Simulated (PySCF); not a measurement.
# Atomic calculation for Fe

System: Fe, configuration 1s2 2s2 2p6 3s2 3p6 3d7 4s1, multiplicity 5.
Method: unrestricted wB97X, x2c-QZVPPall, spin-free X2C-1e, Gaussian nucleus (PySCF).

## The input
```python
from pyscf import gto, scf, dft, mp, cc
import basis_set_exchange as bse
mol = gto.M(atom="Fe 0 0 0", charge=0, spin=4, symmetry="D2h",
            basis=gto.basis.parse(bse.get_basis("x2c-QZVPPall", elements=["Fe"], fmt="nwchem", header=False)),
            nucmod="G")
mf = dft.UKS(mol, xc="WB97X").sfx2c1e()
mf.irrep_nelec = {'Ag': (6, 4), 'B1g': (1, 1), 'B2g': (1, 0), 'B3g': (1, 0), 'B1u': (2, 2), 'B2u': (2, 2), 'B3u': (2, 2)}
mf.kernel()
```

The script is an equivalent of what the driver set up; the driver started from orbitals of its own, so the log can be shorter than this script's would be, and it computed the properties (radii, ⟨L²⟩, response) afterwards. It held the occupations shell by shell, which the script's counts by irreducible representation don't always enforce.

The run was one of a batch that the task file lists, launched with:
```bash
OMP_NUM_THREADS=1 python <driver script> TASK.json OUT
```

## The program's output (extracts)
```
damping factor = 0
level_shift factor = 0
DIIS = <class 'pyscf.scf.diis.CDIIS'>
diis_start_cycle = 1
diis_space = 10
diis_damp = 0
SCF conv_tol = 1e-09
SCF conv_tol_grad = None
number electrons alpha = 15  beta = 11
XC functionals = WB97X
    J.-D. Chai and M. Head-Gordon.,  J. Chem. Phys. 128, 084106 (2008)
cycle= 1 E= -1272.62886781037  delta_E= -0.0154  |g|= 0.0932  |ddm|= 0.172
cycle= 2 E= -1272.62725771316  delta_E= 0.00161  |g|= 0.144  |ddm|= 0.121
cycle= 3 E= -1272.63125682941  delta_E= -0.004  |g|= 0.00679  |ddm|= 0.0483
cycle= 4 E= -1272.631359544  delta_E= -0.000103  |g|= 0.00495  |ddm|= 0.028
cycle= 5 E= -1272.63139133845  delta_E= -3.18e-05  |g|= 0.000834  |ddm|= 0.0217
cycle= 6 E= -1272.63139408117  delta_E= -2.74e-06  |g|= 0.000261  |ddm|= 0.00745
cycle= 7 E= -1272.63139437368  delta_E= -2.93e-07  |g|= 6.65e-05  |ddm|= 0.00194
cycle= 8 E= -1272.63139438199  delta_E= -8.32e-09  |g|= 1.49e-05  |ddm|= 0.000427
cycle= 9 E= -1272.63139438283  delta_E= -8.39e-10  |g|= 9.91e-06  |ddm|= 8.23e-05
converged SCF energy = -1272.63139438283  <S^2> = 6.0091768  2S+1 = 5.0036694
```

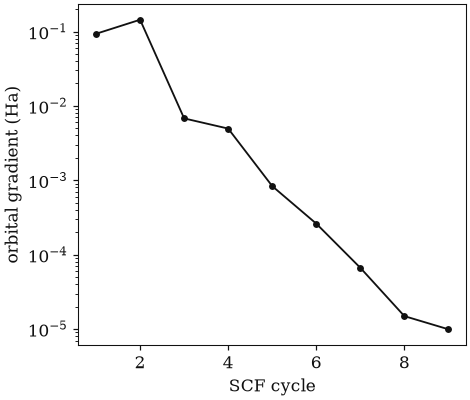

Figure 1. Convergence: orbital gradient against the SCF cycle. The residual falls almost steadily, with no more than small rises or pauses. It goes from 0.093 to 9.9×10⁻⁶ in 9 steps.

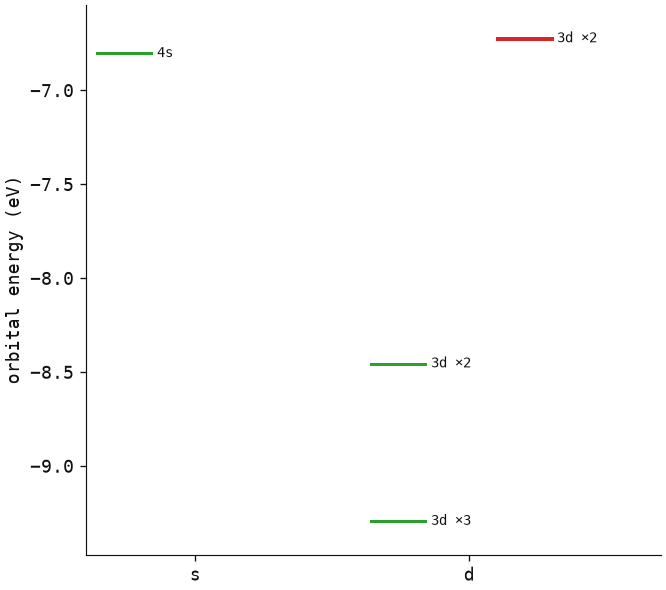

Figure 2. Orbital energies of the mean field, from the top down to −9.29 eV, by angular momentum, α spin at the left of each column and β at the right; ×n counts the orbitals under one label. The highest filled orbital is 3d β at −6.73 eV, the lowest empty one s β at −0.757 eV.

## Key numbers

```
      quantity                      value
       outcome                  converged
  total energy         −1272.6314 hartree
          ⟨S²⟩                      6.009
          ⟨L²⟩                      12.02
SCF iterations                          9
      hardware  1 CPU thread, shared host
      CPU time    6.3 s (integrals apart)
```

## Remarks

This is not the ground configuration of the species.
